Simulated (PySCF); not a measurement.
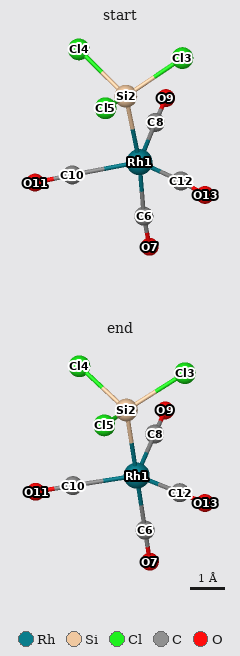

The structure of RhSiC₄O₄Cl₃ before (top) and after (bottom) a relaxation, at one scale.

A ball-and-stick model, seen from a free direction.

The start comes from GFN2-xTB. Its atoms were then displaced at random by about 0.03 Å.

Theory: PBE0-D3(BJ)/def2-SVP geometry optimisation, gas phase in PySCF 2.14.0, density-fitted response routines. 

Question: Summarise the run.

Answer: Over 7 geometry steps the energy falls by 0.470 eV. The atom that moves furthest after the best rigid fit is O13 (0.15 Å). By element the largest moves are O 0.15 Å, Cl 0.14 Å, C 0.10 Å, Rh 0.08 Å, Si 0.04 Å. Among the contacts that change: Rh1–C10 2.057 → 1.947 Å, Si2–Cl4 2.139 → 2.065 Å, Rh1–C6 1.910 → 1.964 Å, Rh1–Si2 2.427 → 2.376 Å. Bond angles that change, for instance: Si2–Rh1–C6 173.9° → 179.6°, Rh1–C6–O7 174.4° → 179.8°, C6–Rh1–C10 90.1° → 95.4°. The run took 6.5 min on 1 thread of Arm Neoverse V2, on a shared host.
